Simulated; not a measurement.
# Thickness series of a Ag/MgO/Au junction, part 5 of 6

How fast does the current through Ag/MgO/Au fall with each added layer? The lower electrode is Ag fcc(001), the upper one Au fcc(001); the barrier is MgO rock salt(001) (non-polar). In the first transport cell, after relaxation, the nearest pair of electrode and barrier is Ag–O at 2.54 Å, along the normal, at the lower face and Au–Mg at 3.16 Å, along the normal, at the upper one. All share a net of side 3.005 Å, which strains the lower electrode by +2.4 %, the upper one by +2.2 % and the barrier by +0.0 %, against typed lattice constants near PBE's. The first steps treat the bulk electrodes alone.

PBE DFT, plane waves, PAW files (the session's first sound run).

So far, transmission at the Fermi level (a spin, zone mean): step 5 (transmission over a wide range of energy) 5.8e-4; step 6 (conductance on a fine mesh, atomic planes in the barrier 2, gap between the …) 0.0167; step 7 (conductance on a fine mesh, atomic planes in the barrier 3, gap between the …) 0.00298; step 8 (conductance, 24 atoms) 5.8e-4.

## (9) Conductance on a fine mesh, atomic planes in the barrier 5, gap between the electrodes 14.3 Å

Level of this step: PBE DFT, plane waves, PAW files; ballistic transmission by layer matching between semi-infinite leads.

System of this step: Ag/MgO/Au. The cell holds 26 atoms: 8 Ag, 5 O, 5 Mg and 8 Au. Its edges and angles: a = 3.005 Å, b = 3.005 Å, c = 56.174 Å, α = 90.0°, β = 90.0°, γ = 90.0°. Regions: left electrode, 8 atoms (8 Ag); barrier, 10 atoms (5 O and 5 Mg); right electrode, 8 atoms (8 Au). Vacuum lies along c.

Barrier layers are added or taken out in the middle, and the relaxed faces stay.

The input, input.yaml:

```yaml
crystal:
  lattice:
    - [3.005, 0.0, 0.0]
    - [0.0, 3.005, 0.0]
    - [0.0, 0.0, 56.1742378402]
  atoms:
    - { symbol: Ag, position: [0.5, 0.5, 0.1246122826] }
    - { symbol: Ag, position: [0.0, 0.0, 0.1601160706] }
    - { symbol: Ag, position: [0.5, 0.5, 0.1956198587] }
    - { symbol: Ag, position: [0.0, 0.0, 0.2311236467] }
    - { symbol: Ag, position: [0.5, 0.5, 0.2666274347] }
    - { symbol: Ag, position: [0.0, 0.0, 0.3021312228] }
    - { symbol: Ag, position: [0.5, 0.5, 0.3376350108] }
    - { symbol: Ag, position: [0.0, 0.0, 0.3724854852] }
    - { symbol: O, position: [0.0, 0.0, 0.4176557098] }
    - { symbol: Mg, position: [0.5, 0.5, 0.4185344315] }
    - { symbol: O, position: [0.5, 0.5, 0.4556734596] }
    - { symbol: Mg, position: [0.0, 0.0, 0.4567339416] }
    - { symbol: O, position: [0.0, 0.0, 0.4936809234] }
    - { symbol: Mg, position: [0.5, 0.5, 0.4947414054] }
    - { symbol: O, position: [0.5, 0.5, 0.5316877765] }
    - { symbol: Mg, position: [0.0, 0.0, 0.53274948] }
    - { symbol: O, position: [0.0, 0.0, 0.5698317148] }
    - { symbol: Mg, position: [0.5, 0.5, 0.5707278546] }
    - { symbol: Au, position: [0.5, 0.5, 0.6269996259] }
    - { symbol: Au, position: [0.0, 0.0, 0.6620618774] }
    - { symbol: Au, position: [0.5, 0.5, 0.6976161841] }
    - { symbol: Au, position: [0.0, 0.0, 0.7331704907] }
    - { symbol: Au, position: [0.5, 0.5, 0.7687247974] }
    - { symbol: Au, position: [0.0, 0.0, 0.8042791041] }
    - { symbol: Au, position: [0.5, 0.5, 0.8398334107] }
    - { symbol: Au, position: [0.0, 0.0, 0.8753877174] }
kpoints:
  mp_grid: { grid: [10, 10, 1] }
scf:
  occupations: { method: fermi_dirac, width: 0.1 }
  max_iter: 150
hamiltonian:
  xc: pbe
output:
  transmission:
    kmesh: [28, 28]
    e_range: [-0.26, 0.27]
    de: 0.0375
    leads: [[3, 4], [22, 23]]
```

Started as:

```sh
> dft run input.yaml --threads 4 --pin off --max-ram 12288MiB --backend cpu --events-out ev --progress --plain --runs-dir out
```

Numbers of over 12 decimals in the logs are rounded to 6 here.

The log of the run:

```text
[...]
Crystal: 26 atoms, lattice volume = 507.255 Å³
Basis set: ecut = 420 eV, 9715 PW (Γ)
Bands: 231, of which v1, the nominal top of the filled ones, is band 192 counted from 1 (191 counted from 0)
Symmetry: 8 space group operations
[...]
k-points: 21 of 100
[...]
channels       : 9.961735e-1 a spin
[...]
slowest decay  : 0.1138 /Å at (0.4286, 0.4286)
[...]
filled         : 5.8 meV under the level at which it is neutral
    channels       : 1.011480e0 a spin
[...]
slowest decay  : 0.0338 /Å at (0.4643, 0.4286)
  junction   : crystal 0 to crystal 1, 13.28 to 41.49 Å
    transmission   : 1.232260e-4 a spin
[...]
resistance     : 9.4434e0 Ω µm² beyond half of each lead's own
[key lines of the parts left out:]
SCF converged after 10 iterations
Free energy (F): -178387.077466 eV
Fermi energy:    10.718650 eV
```

Elapsed: 2.8 min, on 4 threads of AMD EPYC 7R43, shared host; peak memory 3.5 GiB.

One spin. Table of transmission, zone mean by energy, zero at the Fermi level:

| energy (eV) | transmission, zone mean |
| --- | --- |
| -0.260 | 1.3e-4 |
| -0.223 | 1.2e-4 |
| -0.185 | 1.2e-4 |
| -0.147 | 1.2e-4 |
| -0.110 | 1.2e-4 |
| -0.072 | 1.2e-4 |
| -0.035 | 1.2e-4 |
| 0.003 | 1.2e-4 |
| 0.040 | 1.2e-4 |
| 0.077 | 1.2e-4 |
| 0.115 | 1.3e-4 |
| 0.152 | 1.3e-4 |
| 0.190 | 1.3e-4 |
| 0.228 | 1.3e-4 |
| 0.265 | 1.3e-4 |

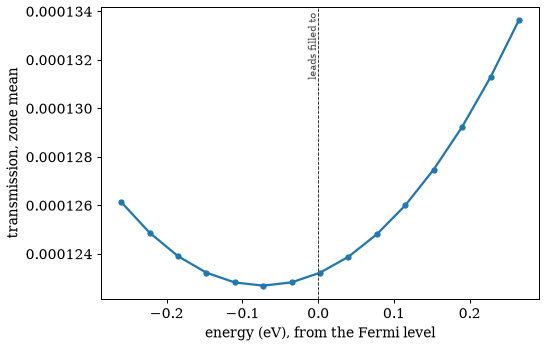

Transmission, zone mean, plotted against energy.

G = 1.1e11 S/m² (1/G = 9.44 Ω µm²), 0.21 times the step before of this kind. The largest error estimate is 16 %, from the mesh across the current. In the worse lead the potential repeats within 14 meV, which the program lets pass.

## (10) Conductance on a fine mesh, atomic planes in the barrier 6, gap between the electrodes 16.43 Å

System of this step: Ag/MgO/Au. The cell holds 28 atoms: 8 Ag, 6 O, 6 Mg and 8 Au. Cell: a = 3.005 Å, b = 3.005 Å, c = 58.309 Å, α = 90.0°, β = 90.0°, γ = 90.0°. Regions: left electrode, 8 atoms (8 Ag); barrier, 12 atoms (6 O and 6 Mg); right electrode, 8 atoms (8 Au). Vacuum lies along c.

Barrier layers are added or taken out in the middle, and the relaxed faces stay.

The input, input.yaml:

```yaml
crystal:
  lattice:
    - [3.005, 0.0, 0.0]
    - [0.0, 3.005, 0.0]
    - [0.0, 0.0, 58.3092781525]
  atoms:
    - { symbol: Ag, position: [0.5, 0.5, 0.1200495054] }
    - { symbol: Ag, position: [0.0, 0.0, 0.1542532941] }
    - { symbol: Ag, position: [0.5, 0.5, 0.1884570829] }
    - { symbol: Ag, position: [0.0, 0.0, 0.2226608717] }
    - { symbol: Ag, position: [0.5, 0.5, 0.2568646604] }
    - { symbol: Ag, position: [0.0, 0.0, 0.2910684492] }
    - { symbol: Ag, position: [0.5, 0.5, 0.325272238] }
    - { symbol: Ag, position: [0.0, 0.0, 0.3588466347] }
    - { symbol: O, position: [0.0, 0.0, 0.4023629158] }
    - { symbol: Mg, position: [0.5, 0.5, 0.4032094624] }
    - { symbol: O, position: [0.5, 0.5, 0.4389886156] }
    - { symbol: Mg, position: [0.0, 0.0, 0.4400102673] }
    - { symbol: O, position: [0.0, 0.0, 0.4756044061] }
    - { symbol: Mg, position: [0.5, 0.5, 0.4766260578] }
    - { symbol: O, position: [0.5, 0.5, 0.5122201966] }
    - { symbol: Mg, position: [0.0, 0.0, 0.5132418483] }
    - { symbol: O, position: [0.0, 0.0, 0.5488353987] }
    - { symbol: Mg, position: [0.5, 0.5, 0.5498582271] }
    - { symbol: O, position: [0.5, 0.5, 0.5855826667] }
    - { symbol: Mg, position: [0.0, 0.0, 0.5864459936] }
    - { symbol: Au, position: [0.0, 0.0, 0.6406573295] }
    - { symbol: Au, position: [0.5, 0.5, 0.6744357489] }
    - { symbol: Au, position: [0.0, 0.0, 0.7086882065] }
    - { symbol: Au, position: [0.5, 0.5, 0.7429406641] }
    - { symbol: Au, position: [0.0, 0.0, 0.7771931218] }
    - { symbol: Au, position: [0.5, 0.5, 0.8114455794] }
    - { symbol: Au, position: [0.0, 0.0, 0.845698037] }
    - { symbol: Au, position: [0.5, 0.5, 0.8799504946] }
kpoints:
  mp_grid: { grid: [10, 10, 1] }
scf:
  occupations: { method: fermi_dirac, width: 0.1 }
  max_iter: 150
hamiltonian:
  xc: pbe
output:
  transmission:
    kmesh: [28, 28]
    e_range: [-0.26, 0.27]
    de: 0.0375
    leads: [[3, 4], [24, 25]]
```

The log of the run:

```text
[...]
Crystal: 28 atoms, lattice volume = 526.534 Å³
Basis set: ecut = 420 eV, 10075 PW (Γ)
Bands: 240, of which v1, the nominal top of the filled ones, is band 200 counted from 1 (199 counted from 0)
Symmetry: 8 space group operations
[...]
k-points: 21 of 100
[...]
channels       : 9.961735e-1 a spin
[...]
slowest decay  : 0.1138 /Å at (0.4286, 0.4286)
[...]
filled         : 5.6 meV under the level at which it is neutral
    channels       : 1.011480e0 a spin
[...]
slowest decay  : 0.0337 /Å at (0.4643, 0.4286)
  junction   : crystal 0 to crystal 1, 13.28 to 43.62 Å
    transmission   : 2.761606e-5 a spin
[...]
resistance     : 4.2118e1 Ω µm² beyond half of each lead's own
[key lines of the parts left out:]
SCF converged after 10 iterations
Free energy (F): -180881.206215 eV
Fermi energy:    10.669316 eV
```

Run time: 2.8 min. Hardware: 4 threads; peak memory 3.7 GiB; 11 min of CPU time.

G = 2.4e10 S/m² (1/G = 42.1 Ω µm²), 0.22 times the step before of this kind. The largest error estimate is 18 %, from the mesh across the current. In the worse lead the potential repeats within 14 meV, which the program lets pass.

## (11) Conductance on a fine mesh, atomic planes in the barrier 7, gap between the electrodes 18.57 Å

System of this step: Ag/MgO/Au. The cell holds 30 atoms: 8 Ag, 7 O, 7 Mg and 8 Au. Cell: a = 3.005 Å, b = 3.005 Å, c = 60.444 Å, α = 90.0°, β = 90.0°, γ = 90.0°. Regions: left electrode, 8 atoms (8 Ag); barrier, 14 atoms (7 O and 7 Mg); right electrode, 8 atoms (8 Au). Vacuum lies along c.

Barrier layers are added or taken out in the middle, and the relaxed faces stay.

The input, input.yaml:

```yaml
crystal:
  lattice:
    - [3.005, 0.0, 0.0]
    - [0.0, 3.005, 0.0]
    - [0.0, 0.0, 60.4443184649]
  atoms:
    - { symbol: Ag, position: [0.5, 0.5, 0.1158090649] }
    - { symbol: Ag, position: [0.0, 0.0, 0.1488046927] }
    - { symbol: Ag, position: [0.5, 0.5, 0.1818003205] }
    - { symbol: Ag, position: [0.0, 0.0, 0.2147959482] }
    - { symbol: Ag, position: [0.5, 0.5, 0.247791576] }
    - { symbol: Ag, position: [0.0, 0.0, 0.2807872038] }
    - { symbol: Ag, position: [0.5, 0.5, 0.3137828316] }
    - { symbol: Ag, position: [0.0, 0.0, 0.346171299] }
    - { symbol: O, position: [0.0, 0.0, 0.3881504792] }
    - { symbol: Mg, position: [0.5, 0.5, 0.3889671237] }
    - { symbol: O, position: [0.5, 0.5, 0.4234824702] }
    - { symbol: Mg, position: [0.0, 0.0, 0.4244680347] }
    - { symbol: O, position: [0.0, 0.0, 0.458804902] }
    - { symbol: Mg, position: [0.5, 0.5, 0.4597904664] }
    - { symbol: O, position: [0.5, 0.5, 0.4941273337] }
    - { symbol: Mg, position: [0.0, 0.0, 0.4951128981] }
    - { symbol: O, position: [0.0, 0.0, 0.5294497654] }
    - { symbol: Mg, position: [0.5, 0.5, 0.5304353299] }
    - { symbol: O, position: [0.5, 0.5, 0.5647716296] }
    - { symbol: Mg, position: [0.0, 0.0, 0.5657583292] }
    - { symbol: O, position: [0.0, 0.0, 0.6002208946] }
    - { symbol: Mg, position: [0.5, 0.5, 0.6010537267] }
    - { symbol: Au, position: [0.5, 0.5, 0.6533501864] }
    - { symbol: Au, position: [0.0, 0.0, 0.6859354699] }
    - { symbol: Au, position: [0.5, 0.5, 0.7189780474] }
    - { symbol: Au, position: [0.0, 0.0, 0.752020625] }
    - { symbol: Au, position: [0.5, 0.5, 0.7850632025] }
    - { symbol: Au, position: [0.0, 0.0, 0.81810578] }
    - { symbol: Au, position: [0.5, 0.5, 0.8511483576] }
    - { symbol: Au, position: [0.0, 0.0, 0.8841909351] }
kpoints:
  mp_grid: { grid: [10, 10, 1] }
scf:
  occupations: { method: fermi_dirac, width: 0.1 }
  max_iter: 150
hamiltonian:
  xc: pbe
output:
  transmission:
    kmesh: [28, 28]
    e_range: [-0.26, 0.27]
    de: 0.0375
    leads: [[3, 4], [26, 27]]
```

The log of the run:

```text
[...]
Crystal: 30 atoms, lattice volume = 545.814 Å³
Basis set: ecut = 420 eV, 10451 PW (Γ)
Bands: 250, of which v1, the nominal top of the filled ones, is band 208 counted from 1 (207 counted from 0)
Symmetry: 8 space group operations
[...]
k-points: 21 of 100
[...]
channels       : 9.961735e-1 a spin
[...]
slowest decay  : 0.1138 /Å at (0.4286, 0.4286)
[...]
filled         : 5.4 meV under the level at which it is neutral
    channels       : 1.011480e0 a spin
[...]
slowest decay  : 0.0336 /Å at (0.4643, 0.4286)
  junction   : crystal 0 to crystal 1, 13.28 to 45.76 Å
    transmission   : 6.417812e-6 a spin
[...]
resistance     : 1.8112e2 Ω µm² beyond half of each lead's own
[key lines of the parts left out:]
SCF converged after 10 iterations
Free energy (F): -183375.335447 eV
Fermi energy:    10.623633 eV
```

It took 3.2 min on 4 threads; peak memory 3.9 GiB; 12 min of CPU time.

G = 5.5e9 S/m² (1/G = 181 Ω µm²), 0.23 times the step before of this kind. The largest error estimate is 19 %, from the mesh across the current. In the worse lead the potential repeats within 14 meV, which the program lets pass.

## (12) Conductance, atomic planes in the barrier 9, gap between the electrodes 22.84 Å

System of this step: Ag/MgO/Au. The cell holds 34 atoms: 8 Ag, 9 O, 9 Mg and 8 Au. Its edges and angles: a = 3.005 Å, b = 3.005 Å, c = 64.714 Å, α = 90.0°, β = 90.0°, γ = 90.0°. Regions: left electrode, 8 atoms (8 Ag); barrier, 18 atoms (9 O and 9 Mg); right electrode, 8 atoms (8 Au). Vacuum lies along c.

Barrier layers are added or taken out in the middle, and the relaxed faces stay.

The input, input.yaml:

```yaml
crystal:
  lattice:
    - [3.005, 0.0, 0.0]
    - [0.0, 3.005, 0.0]
    - [0.0, 0.0, 64.7143990896]
  atoms:
    - { symbol: Ag, position: [0.5, 0.5, 0.1081675809] }
    - { symbol: Ag, position: [0.0, 0.0, 0.1389860427] }
    - { symbol: Ag, position: [0.5, 0.5, 0.1698045044] }
    - { symbol: Ag, position: [0.0, 0.0, 0.2006229662] }
    - { symbol: Ag, position: [0.5, 0.5, 0.2314414279] }
    - { symbol: Ag, position: [0.0, 0.0, 0.2622598897] }
    - { symbol: Ag, position: [0.5, 0.5, 0.2930783514] }
    - { symbol: Ag, position: [0.0, 0.0, 0.3233297154] }
    - { symbol: O, position: [0.0, 0.0, 0.3625389636] }
    - { symbol: Mg, position: [0.5, 0.5, 0.3633017231] }
    - { symbol: O, position: [0.5, 0.5, 0.3955396273] }
    - { symbol: Mg, position: [0.0, 0.0, 0.3964601608] }
    - { symbol: O, position: [0.0, 0.0, 0.4285313624] }
    - { symbol: Mg, position: [0.5, 0.5, 0.4294518959] }
    - { symbol: O, position: [0.5, 0.5, 0.4615230975] }
    - { symbol: Mg, position: [0.0, 0.0, 0.462443631] }
    - { symbol: O, position: [0.0, 0.0, 0.4945148326] }
    - { symbol: Mg, position: [0.5, 0.5, 0.4954353661] }
    - { symbol: O, position: [0.5, 0.5, 0.5275065677] }
    - { symbol: Mg, position: [0.0, 0.0, 0.5284271012] }
    - { symbol: O, position: [0.0, 0.0, 0.5604983028] }
    - { symbol: Mg, position: [0.5, 0.5, 0.5614188363] }
    - { symbol: O, position: [0.5, 0.5, 0.5934895078] }
    - { symbol: Mg, position: [0.0, 0.0, 0.5944111015] }
    - { symbol: O, position: [0.0, 0.0, 0.6265997073] }
    - { symbol: Mg, position: [0.5, 0.5, 0.6273775863] }
    - { symbol: Au, position: [0.5, 0.5, 0.6762233441] }
    - { symbol: Au, position: [0.0, 0.0, 0.7066585375] }
    - { symbol: Au, position: [0.5, 0.5, 0.7375208511] }
    - { symbol: Au, position: [0.0, 0.0, 0.7683831647] }
    - { symbol: Au, position: [0.5, 0.5, 0.7992454783] }
    - { symbol: Au, position: [0.0, 0.0, 0.8301077919] }
    - { symbol: Au, position: [0.5, 0.5, 0.8609701055] }
    - { symbol: Au, position: [0.0, 0.0, 0.8918324191] }
kpoints:
  mp_grid: { grid: [10, 10, 1] }
scf:
  occupations: { method: fermi_dirac, width: 0.1 }
  max_iter: 150
hamiltonian:
  xc: pbe
output:
  transmission:
    kmesh: [28, 28]
    e_range: [-0.26, 0.27]
    de: 0.0375
    leads: [[3, 4], [30, 31]]
```

The log of the run:

```text
[...]
Crystal: 34 atoms, lattice volume = 584.373 Å³
Basis set: ecut = 420 eV, 11185 PW (Γ)
Bands: 269, of which v1, the nominal top of the filled ones, is band 224 counted from 1 (223 counted from 0)
Symmetry: 8 space group operations
[...]
k-points: 21 of 100
[...]
channels       : 9.961735e-1 a spin
[...]
slowest decay  : 0.1139 /Å at (0.4286, 0.4286)
[...]
filled         : 5.2 meV under the level at which it is neutral
    channels       : 1.011480e0 a spin
[...]
slowest decay  : 0.0334 /Å at (0.4643, 0.4286)
  junction   : crystal 0 to crystal 1, 13.28 to 50.03 Å
    transmission   : 3.705015e-7 a spin
[...]
resistance     : 3.1325e3 Ω µm² beyond half of each lead's own
[key lines of the parts left out:]
SCF converged after 13 iterations
Free energy (F): -188363.594976 eV
Fermi energy:    10.541397 eV
```

Run time: 3.9 min. Hardware: 4 threads; peak memory 4.4 GiB.

One spin. The transmission, zone mean by energy, zero at the Fermi level:

| energy (eV) | transmission, zone mean |
| --- | --- |
| -0.260 | 4.5e-7 |
| -0.223 | 4.3e-7 |
| -0.185 | 4.2e-7 |
| -0.147 | 4.1e-7 |
| -0.110 | 3.9e-7 |
| -0.072 | 3.8e-7 |
| -0.035 | 3.8e-7 |
| 0.003 | 3.7e-7 |
| 0.040 | 3.7e-7 |
| 0.077 | 3.6e-7 |
| 0.115 | 3.6e-7 |
| 0.152 | 3.6e-7 |
| 0.190 | 3.6e-7 |
| 0.228 | 3.6e-7 |
| 0.265 | 3.7e-7 |

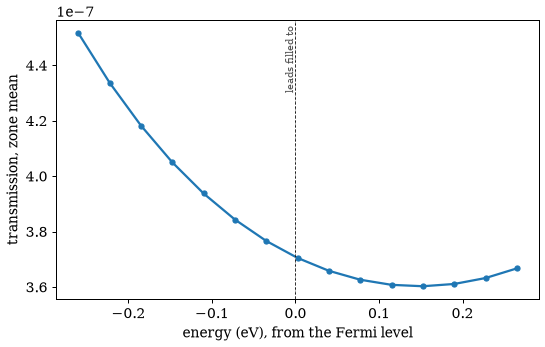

Transmission, zone mean against energy.

G = 3.2e8 S/m² (1/G = 3133 Ω µm²), 0.058 times the step before of this kind. The largest error estimate is 17 %, from the mesh across the current. In the worse lead the potential repeats within 14 meV, which the program lets pass.

## (13) Conductance on a fine mesh, atomic planes in the barrier 10, gap between the electrodes 24.97 Å

System of this step: Ag/MgO/Au. The cell holds 36 atoms: 8 Ag, 10 O, 10 Mg and 8 Au. Cell: a = 3.005 Å, b = 3.005 Å, c = 66.849 Å, α = 90.0°, β = 90.0°, γ = 90.0°. Regions: left electrode, 8 atoms (8 Ag); barrier, 20 atoms (10 O and 10 Mg); right electrode, 8 atoms (8 Au). Vacuum lies along c.

Barrier layers are added or taken out in the middle, and the relaxed faces stay.

The input, input.yaml:

```yaml
crystal:
  lattice:
    - [3.005, 0.0, 0.0]
    - [0.0, 3.005, 0.0]
    - [0.0, 0.0, 66.8494394019]
  atoms:
    - { symbol: Ag, position: [0.5, 0.5, 0.10471292] }
    - { symbol: Ag, position: [0.0, 0.0, 0.1345471004] }
    - { symbol: Ag, position: [0.5, 0.5, 0.1643812808] }
    - { symbol: Ag, position: [0.0, 0.0, 0.1942154611] }
    - { symbol: Ag, position: [0.5, 0.5, 0.2240496415] }
    - { symbol: Ag, position: [0.0, 0.0, 0.2538838219] }
    - { symbol: Ag, position: [0.5, 0.5, 0.2837180023] }
    - { symbol: Ag, position: [0.0, 0.0, 0.3130031968] }
    - { symbol: O, position: [0.0, 0.0, 0.3509601784] }
    - { symbol: Mg, position: [0.5, 0.5, 0.3516985768] }
    - { symbol: O, position: [0.5, 0.5, 0.3829068654] }
    - { symbol: Mg, position: [0.0, 0.0, 0.3837979988] }
    - { symbol: O, position: [0.0, 0.0, 0.414844909] }
    - { symbol: Mg, position: [0.5, 0.5, 0.4157360425] }
    - { symbol: O, position: [0.5, 0.5, 0.4467829527] }
    - { symbol: Mg, position: [0.0, 0.0, 0.4476740861] }
    - { symbol: O, position: [0.0, 0.0, 0.4787209963] }
    - { symbol: Mg, position: [0.5, 0.5, 0.4796121297] }
    - { symbol: O, position: [0.5, 0.5, 0.5106590399] }
    - { symbol: Mg, position: [0.0, 0.0, 0.5115501734] }
    - { symbol: O, position: [0.0, 0.0, 0.5425970836] }
    - { symbol: Mg, position: [0.5, 0.5, 0.543488217] }
    - { symbol: O, position: [0.5, 0.5, 0.5745351272] }
    - { symbol: Mg, position: [0.0, 0.0, 0.5754262606] }
    - { symbol: O, position: [0.0, 0.0, 0.6064726576] }
    - { symbol: Mg, position: [0.5, 0.5, 0.6073648175] }
    - { symbol: O, position: [0.5, 0.5, 0.6385253821] }
    - { symbol: Mg, position: [0.0, 0.0, 0.6392784172] }
    - { symbol: Au, position: [0.0, 0.0, 0.6865641371] }
    - { symbol: Au, position: [0.5, 0.5, 0.7160272899] }
    - { symbol: Au, position: [0.0, 0.0, 0.7459039216] }
    - { symbol: Au, position: [0.5, 0.5, 0.7757805533] }
    - { symbol: Au, position: [0.0, 0.0, 0.805657185] }
    - { symbol: Au, position: [0.5, 0.5, 0.8355338166] }
    - { symbol: Au, position: [0.0, 0.0, 0.8654104483] }
    - { symbol: Au, position: [0.5, 0.5, 0.89528708] }
kpoints:
  mp_grid: { grid: [10, 10, 1] }
scf:
  occupations: { method: fermi_dirac, width: 0.1 }
  max_iter: 150
hamiltonian:
  xc: pbe
output:
  transmission:
    kmesh: [28, 28]
    e_range: [-0.26, 0.27]
    de: 0.0375
    leads: [[3, 4], [32, 33]]
```

The log of the run:

```text
[...]
Crystal: 36 atoms, lattice volume = 603.652 Å³
Basis set: ecut = 420 eV, 11559 PW (Γ)
Bands: 279, of which v1, the nominal top of the filled ones, is band 232 counted from 1 (231 counted from 0)
Symmetry: 8 space group operations
[...]
k-points: 21 of 100
[...]
channels       : 9.961735e-1 a spin
[...]
slowest decay  : 0.1139 /Å at (0.4286, 0.4286)
[...]
filled         : 5.1 meV under the level at which it is neutral
    channels       : 1.011480e0 a spin
[...]
slowest decay  : 0.0334 /Å at (0.4643, 0.4286)
  junction   : crystal 0 to crystal 1, 13.28 to 52.16 Å
    transmission   : 9.101209e-8 a spin
[...]
resistance     : 1.2741e4 Ω µm² beyond half of each lead's own
[key lines of the parts left out:]
SCF converged after 15 iterations
Free energy (F): -190857.725282 eV
Fermi energy:    10.504183 eV
```

Elapsed: 4.2 min, on 4 threads; peak memory 4.7 GiB; 16 min of CPU time.

G = 7.8e7 S/m² (1/G = 12741 Ω µm²), 0.25 times the step before of this kind. The largest error estimate is 14 %, from the mesh across the current. In the worse lead the potential repeats within 14 meV, which the program lets pass.

(Part 5 of 6 ends here.)

[Logs are printed without paths, hosts, clocks, repeated set-up lines and the standing remarks that a program may print on its own settings, such as how far it seeks lower states.]

[Hosts, paths, dates, database ids (printed as entryN), source tags and the programs' standing remarks are cut or masked in the printed files.]
